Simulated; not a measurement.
# YAs seen along its three axes

YAs in the hexagonal space group P6₃/mmc; a = 4.873 Å and c = 5.685 Å. The picture shows the structure after relaxing cell and atoms with PBEsol.

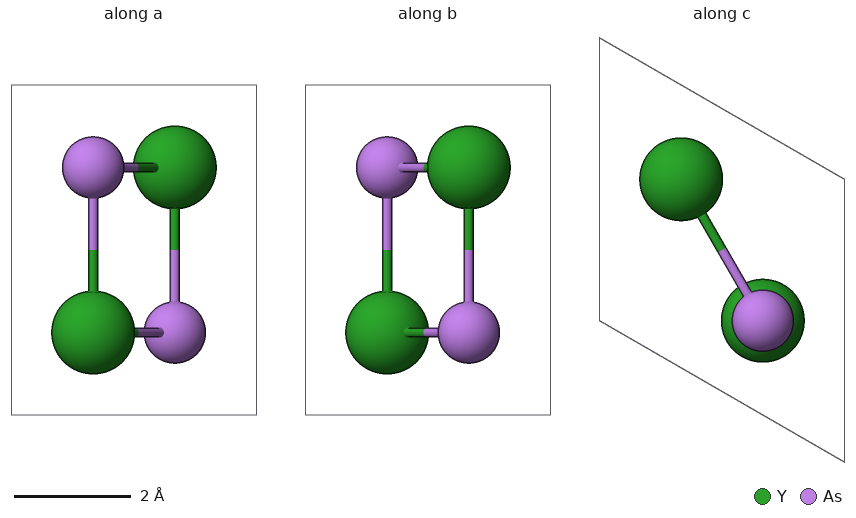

Down c the outline of the cell is a rhombus with angles of 60° and 120°, 4.87 Å on a side. The other two views show the cell's height c = 5.69 Å.

Atoms that lie behind one another merge in such a view: the 4 balls drawn show at 4 places down a, 4 places down b and 2 places down c.

This arrangement was built for the calculation; it isn't taken from a measured crystal.

Cost of the run (cell relaxation, PBEsol, YAs, 4 atoms, k-mesh 12×12×8, cutoff 420 eV): 24 s of wall time on 4 threads of Arm Neoverse V1, shared host.
